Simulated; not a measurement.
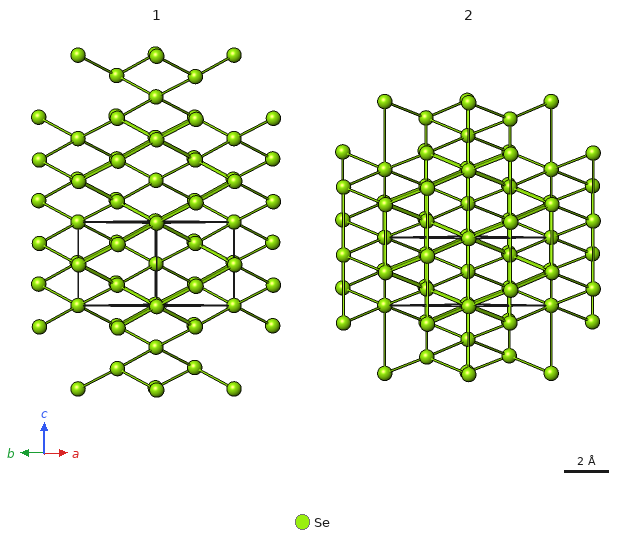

Two geometries of a crystal of Se (built on the beta-tin_141 type), drawn at one scale. One is the start of a relaxation, the other its converged end. Style: ball-and-stick. Shown: the conventional cell (2 times the calculation's cell), repeated 1 × 1 × 2 with one cell outlined, from a free direction. Lengths and directions refer to the drawn axes.

Theory: DFT r2SCAN, scalar-relativistic, plane waves, PAW. Set-up: plane-wave cutoff 500 eV; k-point mesh 20 × 20 × 20; occupations gaussian; smearing width 0.1 eV; no spin polarisation; cell and atoms relaxed; force threshold 0.01 eV/Å; at most 80 steps.

Q: Which of the two is the end point?

A: Structure 1 is the relaxed one. Case: beta-tin type (I4_1/amd, No. 141). No atom moves by more than 0.005 Å relative to the cell. Cell: a = b 5.383 → 5.045 Å (−6.3 %), c 3.109 → 3.817 Å (+22.8 %). Volume +7.8 %. Near-neighbour distances that change, for instance: Se–Se 3.109 → 3.817 Å, Se–Se 2.802 → 2.697 Å. Bond angles that change, for instance: Se–Se–Se 147.8° → 138.6°, Se–Se–Se 94.4° → 97.2°. The space group stays I4_1/amd (No. 141). After 8 accepted moves (9 points after the start) the energy has fallen by 186 meV per atom. All forces vanish by symmetry, so only the cell relaxes. The pressure goes from −0.15 to 0.00 GPa. At 1 point the geometry stayed and the basis and grid were re-selected for the new cell (energy shift of 0.4 meV per atom at most each time).

The r2SCAN cell relaxation behind this (2 atoms in its input) needed 10 min (wall time) on one thread (processor not recorded). The program was a development build.
